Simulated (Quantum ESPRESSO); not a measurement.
# blue phosphorene, 2 layers, AB stacking: a series in the field along the normal, part 3 of 4

Aim: how the results for blue phosphorene, 2 layers, AB stacking change with the field along the normal.

Quantum ESPRESSO 7.5; plane-wave DFT, PBE, GBRV ultrasoft pseudopotentials.

So far. Step 2 (Relaxing cell and ions of the reference):  The last row is no step: it is a fresh SCF in the final cell with a new plane-wave basis, +0 meV from the row before.

## (5) Band structure, 0 V/Å

Bands along a path place the edges.

The input, m0.bands.in:

```
&control
  prefix = 'm0.bands'
  outdir = './out'
  pseudo_dir = './pseudo'
  calculation = 'bands'
  tefield = .true.
  dipfield = .true.
/
&system
  ibrav = 0
  nat = 4
  ntyp = 1
  ecutwfc = 40
  ecutrho = 200
  occupations = 'smearing'
  smearing = 'fd'
  degauss = 0.002
  edir = 3
  emaxpos = 0.97
  eopreg = 0.04
  eamp = 0.0
  nbnd = 16
/
&electrons
  conv_thr = 1e-07
  mixing_beta = 0.4
  electron_maxstep = 120
  mixing_mode = 'local-TF'
/
ATOMIC_SPECIES
  P   30.9738  p_pbe_v1.5.uspp.F.UPF
CELL_PARAMETERS angstrom
  3.25763677000000 0.00000000000000 0.00000000000000
  -1.62881838500000 2.82119619900000 0.00000000000000
  0.00000000000000 0.00000000000000 22.68000000000000
ATOMIC_POSITIONS crystal
  P   0.666666666700 0.333333333300 0.371205210300
  P   0.333333333300 0.666666666700 0.425984375400
  P   0.000000000000 0.000000000000 0.574015624600
  P   0.666666666700 0.333333333300 0.628794789700
K_POINTS crystal_b
4
  0.0000000000 0.0000000000 0.0000000000 10
  0.5000000000 0.0000000000 0.0000000000 10
  0.3333333333 0.3333333333 0.0000000000 10
  0.0000000000 0.0000000000 0.0000000000 1
```

The run is started by

```sh
cp -r out/m0.scf.save out/m0.bands.save
cp out/m0.scf.xml out/m0.bands.xml
OMP_NUM_THREADS=1 mpirun -n 4 pw.x -nk 4 -in m0.bands.in > m0.bands.out
```

Log:

```text
[banner, memory and clock lines left out]
Program PWSCF v.7.5 starts

          URL

     Presently no symmetry can be used with electric field

     Atomic positions and unit cell read from directory:
     ./out/m0.bands.save/

     G-vector sticks info

     bravais-lattice index     =            0
     lattice parameter (alat)  =       6.1560  a.u.
     unit-cell volume          =    1406.6162 (a.u.)^3
     number of atoms/cell      =            4
     number of atomic types    =            1
     number of electrons       =        20.00
     number of Kohn-Sham states=           16
     kinetic-energy cutoff     =      40.0000  Ry
     charge density cutoff     =     200.0000  Ry
     Exchange-correlation=  SLA  PW   PBX  PBC
                           (   1   4   3   4   0   0   0)

     celldm(1)=   6.156041  celldm(2)=   0.000000  celldm(3)=   0.000000
     celldm(4)=   0.000000  celldm(5)=   0.000000  celldm(6)=   0.000000

     crystal axes: (cart. coord. in units of alat)
               a(1) = (   1.000000   0.000000   0.000000 )
               a(2) = (  -0.500000   0.866025   0.000000 )
               a(3) = (   0.000000   0.000000   6.962102 )

     reciprocal axes: (cart. coord. in units 2 pi/alat)
               b(1) = (  1.000000  0.577350 -0.000000 )
               b(2) = (  0.000000  1.154701  0.000000 )
               b(3) = (  0.000000 -0.000000  0.143635 )

     PseudoPot. # 1 for P  read from file:
     ./pseudo/p_pbe_v1.5.uspp.F.UPF
     Pseudo is Ultrasoft + core correction, Zval =  5.0
     Generated by new atomic code, or converted to UPF format
     Using radial grid of  903 points,  6 beta functions with:
                l(1) =   0
                l(2) =   0
                l(3) =   1
                l(4) =   1
                l(5) =   2
                l(6) =   2
     Q(r) pseudized with  8 coefficients,  rinner =    1.300   1.300   1.300
                                                       1.300   1.300

     atomic species   valence    mass     pseudopotential
     P                 5.00    30.97380     P ( 1.00)

     No symmetry found

   Cartesian axes

     site n.     atom                  positions (alat units)
         1        P      tau(   1) = (   0.5000000   0.2886751   2.5843686  )
         2        P      tau(   2) = (  -0.0000000   0.5773503   2.9657467  )
         3        P      tau(   3) = (   0.0000000   0.0000000   3.9963554  )
         4        P      tau(   4) = (   0.5000000   0.2886751   4.3777336  )

     number of k points=    31  Fermi-Dirac smearing, width (Ry)=  0.0020
                       cart. coord. in units 2pi/alat
        k(    1) = (   0.0000000   0.0000000   0.0000000), wk =   0.0645161
        k(    2) = (   0.0500000   0.0288675   0.0000000), wk =   0.0645161
        k(    3) = (   0.1000000   0.0577350   0.0000000), wk =   0.0645161
        k(    4) = (   0.1500000   0.0866025   0.0000000), wk =   0.0645161
        k(    5) = (   0.2000000   0.1154701   0.0000000), wk =   0.0645161
        k(    6) = (   0.2500000   0.1443376   0.0000000), wk =   0.0645161
        k(    7) = (   0.3000000   0.1732051   0.0000000), wk =   0.0645161
        k(    8) = (   0.3500000   0.2020726   0.0000000), wk =   0.0645161
        k(    9) = (   0.4000000   0.2309401   0.0000000), wk =   0.0645161
        k(   10) = (   0.4500000   0.2598076   0.0000000), wk =   0.0645161
        k(   11) = (   0.5000000   0.2886751   0.0000000), wk =   0.0645161
        k(   12) = (   0.4833333   0.3175426   0.0000000), wk =   0.0645161
        k(   13) = (   0.4666667   0.3464102   0.0000000), wk =   0.0645161
        k(   14) = (   0.4500000   0.3752777   0.0000000), wk =   0.0645161
        k(   15) = (   0.4333333   0.4041452   0.0000000), wk =   0.0645161
        k(   16) = (   0.4166667   0.4330127   0.0000000), wk =   0.0645161
        k(   17) = (   0.4000000   0.4618802   0.0000000), wk =   0.0645161
        k(   18) = (   0.3833333   0.4907477   0.0000000), wk =   0.0645161
        k(   19) = (   0.3666667   0.5196152   0.0000000), wk =   0.0645161
        k(   20) = (   0.3500000   0.5484828   0.0000000), wk =   0.0645161
        k(   21) = (   0.3333333   0.5773503   0.0000000), wk =   0.0645161
        k(   22) = (   0.3000000   0.5196152   0.0000000), wk =   0.0645161
        k(   23) = (   0.2666667   0.4618802   0.0000000), wk =   0.0645161
        k(   24) = (   0.2333333   0.4041452   0.0000000), wk =   0.0645161
        k(   25) = (   0.2000000   0.3464102   0.0000000), wk =   0.0645161
        k(   26) = (   0.1666667   0.2886751   0.0000000), wk =   0.0645161
        k(   27) = (   0.1333333   0.2309401   0.0000000), wk =   0.0645161
        k(   28) = (   0.1000000   0.1732051   0.0000000), wk =   0.0645161
        k(   29) = (   0.0666667   0.1154701   0.0000000), wk =   0.0645161
        k(   30) = (   0.0333333   0.0577350   0.0000000), wk =   0.0645161
        k(   31) = (   0.0000000   0.0000000   0.0000000), wk =   0.0645161

     Dense  grid:    67063 G-vectors     FFT dimensions: (  27,  27, 200)

     Smooth grid:    48269 G-vectors     FFT dimensions: (  25,  25, 180)

     The potential is recalculated from file :
     ./out/m0.bands.save/charge-density

     negative rho (up, down):  2.066E-04 0.000E+00

     Adding external electric field

     Computed dipole along edir(3) :
        Dipole                0.0000 Ry au,          0.0000 Debye
        Dipole field          0.0000 Ry au,

        Potential amp.       -0.0000 Ry
        Total length         41.1446 bohr

     Starting wfcs are   16 randomized atomic wfcs

     Band Structure Calculation
     Davidson diagonalization with overlap

     ethr =  5.00E-10,  avg # of iterations = 62.7

     End of band structure calculation

          k = 0.0000 0.0000 0.0000 (  6027 PWs)   bands (ev):

   -15.9204 -15.8528  -8.4827  -7.8217  -2.7628  -1.7221  -1.7221  -1.7186
    -1.7186  -1.2630   2.2714   2.2714   2.2807   2.3627   2.3627   2.3630

          k = 0.0500 0.0289 0.0000 (  6029 PWs)   bands (ev):

   -15.8793 -15.8118  -8.4515  -7.7946  -2.7375  -2.0939  -2.0799  -1.8258
    -1.8113  -1.2406   2.1552   2.2464   2.3955   2.4889   2.6383   2.7172

          k = 0.1000 0.0577 0.0000 (  6007 PWs)   bands (ev):

   -15.7565 -15.6893  -8.3613  -7.7181  -2.9633  -2.9165  -2.6244  -2.0857
    -2.0607  -1.1938   1.8496   1.9367   2.7130   2.8144   3.4092   3.4901

          k = 0.1500 0.0866 0.0000 (  6003 PWs)   bands (ev):

   -15.5526 -15.4860  -8.2254  -7.6130  -3.9513  -3.8851  -2.5081  -2.4232
    -2.3913  -1.1423   1.4497   1.5138   3.1002   3.2226   4.0153   4.0703

          k = 0.2000 0.1155 0.0000 (  5977 PWs)   bands (ev):

   -15.2694 -15.2036  -8.0817  -7.5388  -4.9326  -4.8039  -2.7767  -2.7405
    -2.3508  -1.1265   1.0518   1.0532   3.4278   3.5927   3.8099   4.1388

          k = 0.2500 0.1443 0.0000 (  6005 PWs)   bands (ev):

   -14.9098 -14.8453  -8.0415  -7.6553  -5.7323  -5.4562  -3.1086  -3.0697
    -2.2057  -1.2142   0.6100   0.7508   3.1582   3.6163   3.6983   3.8402

          k = 0.3000 0.1732 0.0000 (  5995 PWs)   bands (ev):

   -14.4788 -14.4162  -8.3366  -8.1472  -6.0943  -5.6314  -3.3975  -3.3567
    -2.1620  -1.4512   0.2574   0.5950   2.4953   3.1779   3.6711   3.9518

          k = 0.3500 0.2021 0.0000 (  5995 PWs)   bands (ev):

   -13.9867 -13.9274  -8.9933  -8.8884  -5.9769  -5.4471  -3.6308  -3.5889
    -2.3493  -1.7883   0.0839   0.5440   1.9539   2.7793   3.6476   3.9707

          k = 0.4000 0.2309 0.0000 (  6008 PWs)   bands (ev):

   -13.4570 -13.4041  -9.7511  -9.6657  -5.6213  -5.1260  -3.8015  -3.7589
    -2.7558  -2.1754   0.1093   0.5181   1.5708   2.5511   3.5988   3.9490

          k = 0.4500 0.2598 0.0000 (  6012 PWs)   bands (ev):

   -12.9586 -12.9213 -10.4068 -10.3264  -5.2023  -4.8404  -3.9054  -3.8623
    -3.1783  -2.5551   0.2201   0.4877   1.3497   2.4525   3.5583   3.9232

          k = 0.5000 0.2887 0.0000 (  6032 PWs)   bands (ev):

   -12.7042 -12.6993 -10.7025 -10.6243  -4.9406  -4.7728  -3.9402  -3.8970
    -3.3658  -2.7362   0.2781   0.4711   1.2792   2.4255   3.5430   3.9126

          k = 0.4833 0.3175 0.0000 (  6016 PWs)   bands (ev):

   -12.6902 -12.6853 -10.6997 -10.6220  -4.9621  -4.7875  -4.0155  -3.9888
    -3.3540  -2.7320   0.4161   0.6058   1.2707   2.4069   3.4891   3.8563

          k = 0.4667 0.3464 0.0000 (  6024 PWs)   bands (ev):

   -12.6483 -12.6433 -10.6922 -10.6162  -5.0523  -4.8656  -4.1825  -4.1786
    -3.3276  -2.7230   0.7892   0.9691   1.2467   2.3411   3.3525   3.7304

          k = 0.4500 0.3753 0.0000 (  6036 PWs)   bands (ev):

   -12.5784 -12.5733 -10.6831 -10.6101  -5.2688  -5.0966  -4.3050  -4.2979
    -3.2943  -2.7156   1.1583   1.3140   1.5254   2.2046   3.1914   3.6158

          k = 0.4333 0.4041 0.0000 (  6024 PWs)   bands (ev):

   -12.4807 -12.4754 -10.6776 -10.6094  -5.6057  -5.4681  -4.3151  -4.3029
    -3.2570  -2.7169   1.0579   1.8980   1.9961   2.1317   3.0749   3.5757

          k = 0.4167 0.4330 0.0000 (  6012 PWs)   bands (ev):

   -12.3554 -12.3499 -10.6842 -10.6229  -5.9888  -5.8812  -4.2588  -4.2308
    -3.2196  -2.7360   0.9112   1.6890   2.5082   2.6632   3.1426   3.6406

          k = 0.4000 0.4619 0.0000 (  6018 PWs)   bands (ev):

   -12.2027 -12.1968 -10.7142 -10.6627  -6.3570  -6.2739  -4.1572  -4.1188
    -3.1894  -2.7850   0.7439   1.3715   2.8328   2.9985   3.6129   3.8311

          k = 0.3833 0.4907 0.0000 (  6034 PWs)   bands (ev):

   -12.0229 -12.0164 -10.7816 -10.7430  -6.6704  -6.6097  -4.0235  -3.9779
    -3.1761  -2.8772   0.5908   1.0632   2.9159   3.3246   4.0559   4.1231

          k = 0.3667 0.5196 0.0000 (  6012 PWs)   bands (ev):

   -11.8163 -11.8091 -10.8999 -10.8769  -6.9026  -6.8636  -3.8647  -3.8137
    -3.1918  -3.0237   0.4848   0.7963   3.0215   3.5459   4.1834   4.3929

          k = 0.3500 0.5485 0.0000 (  6018 PWs)   bands (ev):

   -11.5834 -11.5754 -11.0779 -11.0717  -7.0389  -7.0206  -3.6852  -3.6321
    -3.2469  -3.2276   0.4461   0.5963   3.1386   3.7271   4.0574   4.5577

          k = 0.3333 0.5774 0.0000 (  6012 PWs)   bands (ev):

   -11.3261 -11.3238 -11.3238 -11.3071  -7.0773  -7.0773  -3.5004  -3.4714
    -3.4714  -3.3149   0.4807   0.4807   3.2069   3.8792   3.8793   4.6073

          k = 0.3000 0.5196 0.0000 (  6018 PWs)   bands (ev):

   -11.9582 -11.9244 -10.7351 -10.7214  -6.9250  -6.8991  -4.0952  -3.7683
    -3.0615  -2.9421   0.5196   0.7445   2.8299   3.9195   3.9882   4.5817

          k = 0.2667 0.4619 0.0000 (  6010 PWs)   bands (ev):

   -12.6661 -12.6182 -10.0590 -10.0366  -6.5080  -6.4692  -4.7436  -4.2792
    -2.6323  -2.4485   0.8611   1.1983   2.2430   3.4647   4.3490   4.6913

          k = 0.2333 0.4041 0.0000 (  6008 PWs)   bands (ev):

   -13.3660 -13.3101  -9.3245  -9.2812  -5.9148  -5.8739  -5.3297  -4.8057
    -2.2759  -1.9568   1.4008   1.7537   1.8129   2.9235   4.5404   4.6264

          k = 0.2000 0.3464 0.0000 (  6000 PWs)   bands (ev):

   -14.0119 -13.9514  -8.6066  -8.5053  -5.7550  -5.2531  -5.1839  -5.1562
    -2.0849  -1.5306   1.6260   2.0317   2.3240   2.4768   4.3786   4.4796

          k = 0.1667 0.2887 0.0000 (  6006 PWs)   bands (ev):

   -14.5795 -14.5162  -8.1036  -7.8455  -5.7844  -5.3943  -4.4221  -4.3832
    -2.0961  -1.2389   1.6854   2.1808   2.5845   2.7006   4.2036   4.4656

          k = 0.1333 0.2309 0.0000 (  5986 PWs)   bands (ev):

   -15.0551 -14.9900  -8.0115  -7.5392  -5.2326  -5.0395  -3.6239  -3.5938
    -2.2442  -1.1136   1.8454   2.0372   2.7390   2.7810   4.3454   4.6362

          k = 0.1000 0.1732 0.0000 (  5988 PWs)   bands (ev):

   -15.4308 -15.3645  -8.1537  -7.5648  -4.2896  -4.2037  -2.8737  -2.8567
    -2.4322  -1.1166   1.9984   2.0150   2.5917   2.6746   4.3109   4.4170

          k = 0.0667 0.1155 0.0000 (  5993 PWs)   bands (ev):

   -15.7020 -15.6349  -8.3230  -7.6868  -3.2132  -3.1672  -2.5990  -2.2568
    -2.2464  -1.1757   2.0879   2.1472   2.4282   2.5162   3.7656   3.8317

          k = 0.0333 0.0577 0.0000 (  6025 PWs)   bands (ev):

   -15.8657 -15.7982  -8.4412  -7.7857  -2.7299  -2.1908  -2.1899  -1.8560
    -1.8558  -1.2344   2.2078   2.2888   2.3192   2.4029   2.7829   2.8573

          k = 0.0000 0.0000 0.0000 (  6027 PWs)   bands (ev):

   -15.9204 -15.8528  -8.4827  -7.8217  -2.7628  -1.7221  -1.7221  -1.7186
    -1.7186  -1.2630   2.2714   2.2714   2.2807   2.3627   2.3627   2.3630

     XML data file, pseudopotentials, collected wavefunctions

                                        0.00s GPU  (     518 calls)
```

Elapsed: 22 s, on 4 MPI ranks of Arm Neoverse V1, shared host; peak memory 0.33 GiB; 89 s of CPU time.

Numbers from this step:

- valence top, on the run's zero: -1.114 eV
- conduction bottom, on the run's zero: 0.08391 eV
- gap by band count: 1.198 eV

Band numbers count within the set of bands kept for display. Electronic bands along the path, in eV, zero at the highest filled level of the SCF mesh; v1 is the highest filled band, c1 the lowest empty one:

```csv
point,v4,v3,v2,v1,c1,c2,c3,c4
Γ,-0.61,-0.60,-0.60,-0.15,3.39,3.39,3.40,3.48
M,-2.82,-2.78,-2.25,-1.62,1.39,1.59,2.39,3.54
K,-2.38,-2.36,-2.36,-2.20,1.60,1.60,4.32,4.99
Γ,-0.61,-0.60,-0.60,-0.15,3.39,3.39,3.40,3.48
```

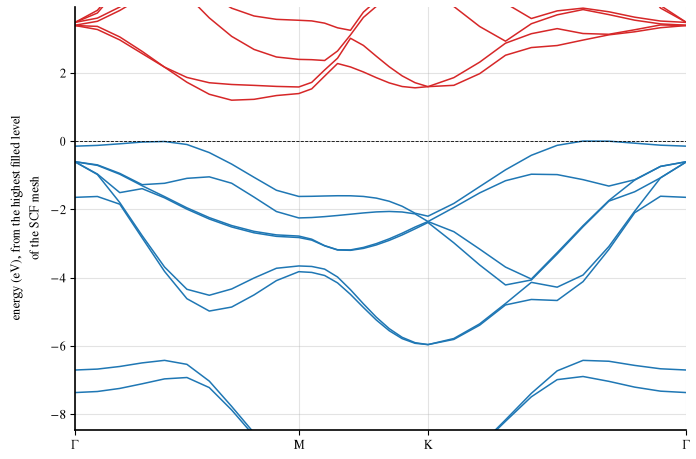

Electronic bands along the path; lines of filled and empty bands in two colours.

Along this path the valence top lies between K and Γ and the conduction bottom between Γ and M.

## (6) SCF with pw.x, 0.05 V/Å

The input, m1.scf.in:

```
&control
  prefix = 'm1.scf'
  outdir = './out'
  pseudo_dir = './pseudo'
  calculation = 'scf'
  tprnfor = .true.
  tefield = .true.
  dipfield = .true.
/
&system
  ibrav = 0
  nat = 4
  ntyp = 1
  ecutwfc = 40
  ecutrho = 200
  occupations = 'smearing'
  smearing = 'fd'
  degauss = 0.002
  edir = 3
  emaxpos = 0.97
  eopreg = 0.04
  eamp = 0.00097235
  nbnd = 16
/
&electrons
  conv_thr = 1e-09
  mixing_beta = 0.4
  electron_maxstep = 120
  mixing_mode = 'plain'
  startingpot = 'file'
/
ATOMIC_SPECIES
  P   30.9738  p_pbe_v1.5.uspp.F.UPF
CELL_PARAMETERS angstrom
  3.25763677000000 0.00000000000000 0.00000000000000
  -1.62881838500000 2.82119619900000 0.00000000000000
  0.00000000000000 0.00000000000000 22.68000000000000
ATOMIC_POSITIONS crystal
  P   0.666666666700 0.333333333300 0.371205210300
  P   0.333333333300 0.666666666700 0.425984375400
  P   0.000000000000 0.000000000000 0.574015624600
  P   0.666666666700 0.333333333300 0.628794789700
K_POINTS automatic
  12 12 1 0 0 0
```

The run is started by

```sh
cp -r out/m0.scf.save out/m1.scf.save
OMP_NUM_THREADS=1 mpirun -n 4 pw.x -nk 4 -in m1.scf.in > m1.scf.out
```

Log:

```text
[banner, memory and clock lines left out]
Program PWSCF v.7.5 starts
[...]
number of electrons       =        20.00
     number of Kohn-Sham states=           16
     kinetic-energy cutoff     =      40.0000  Ry
     charge density cutoff     =     200.0000  Ry
[...]
number of k points=    74  Fermi-Dirac smearing, width (Ry)=  0.0020
[...]
Dense  grid:    67063 G-vectors     FFT dimensions: (  27,  27, 200)
[...]
The initial density is read from file :
[...]
negative rho (up, down):  2.066E-04 0.000E+00
[...]
Starting wfcs are   16 randomized atomic wfcs
[...]
negative rho (up, down):  2.065E-04 0.000E+00
[...]
estimated scf accuracy    <       0.00174580 Ry
[...]
negative rho (up, down):  2.064E-04 0.000E+00
[...]
estimated scf accuracy    <       0.00845978 Ry
[...]
negative rho (up, down):  2.065E-04 0.000E+00
[...]
estimated scf accuracy    <       0.00000911 Ry
[...]
negative rho (up, down):  2.065E-04 0.000E+00
[...]
estimated scf accuracy    <       0.00000387 Ry
[...]
negative rho (up, down):  2.065E-04 0.000E+00
[...]
estimated scf accuracy    <       0.00000019 Ry
[...]
negative rho (up, down):  2.066E-04 0.000E+00
[...]
estimated scf accuracy    <       0.00000012 Ry
[...]
negative rho (up, down):  2.066E-04 0.000E+00
[...]
estimated scf accuracy    <          6.7E-09 Ry
[...]
negative rho (up, down):  2.066E-04 0.000E+00
[...]
estimated scf accuracy    <          1.9E-09 Ry
[...]
negative rho (up, down):  2.066E-04 0.000E+00
[...]
Computed dipole along edir(3) :
        Dipole                0.0365 Ry au,          0.0927 Debye
        Dipole field          0.0003 Ry au,
        E field amplitude [Ha a.u.]:  9.7235E-04
        Potential amp.        0.0532 Ry
        Total length         41.1446 bohr
[...]
the Fermi energy is    -0.4834 ev
!    total energy              =     -62.06034990 Ry
     estimated scf accuracy    <          9.5E-11 Ry
     smearing contrib. (-TS)   =      -0.00000000 Ry
     internal energy E=F+TS    =     -62.06034990 Ry
[...]
one-electron contribution =    -426.20492753 Ry
     hartree contribution      =     217.22715011 Ry
     xc contribution           =     -23.58407137 Ry
     ewald contribution        =     170.50155792 Ry
     electric field correction =      -0.00005904 Ry
     convergence has been achieved in   9 iterations
     negative rho (up, down):  2.066E-04 0.000E+00
[...]
Total force =     0.005416     Total SCF correction =     0.000026
[...]
```

Run time: 41 s. Hardware: 4 MPI ranks; peak memory 0.59 GiB.

Numbers from this step:

| Item | Value |
| --- | --- |
| free energy | -844.3741 eV |
| Fermi energy | -0.4834 eV |
| dipole along the normal | 0.01930 e·Å |
| valence top, on the run's zero | -1.108 eV |
| conduction bottom, on the run's zero | 0.1241 eV |
| gap by band count | 1.232 eV |

(Continued in part 4 of 4.)

[Logs are printed without paths, hosts, clocks, repeated set-up lines and the standing remarks that a program may print on its own settings, such as how far it seeks lower states.]

[Hosts, paths, dates, database ids (printed as entryN), source tags and the programs' standing remarks are cut or masked in the printed files.]

[Maps of the electrostatic potential energy from the unnamed code leave out the sawtooth potential of an applied field or a dipole correction, so their vacuum need not be flat; planar profiles and work functions include it.]
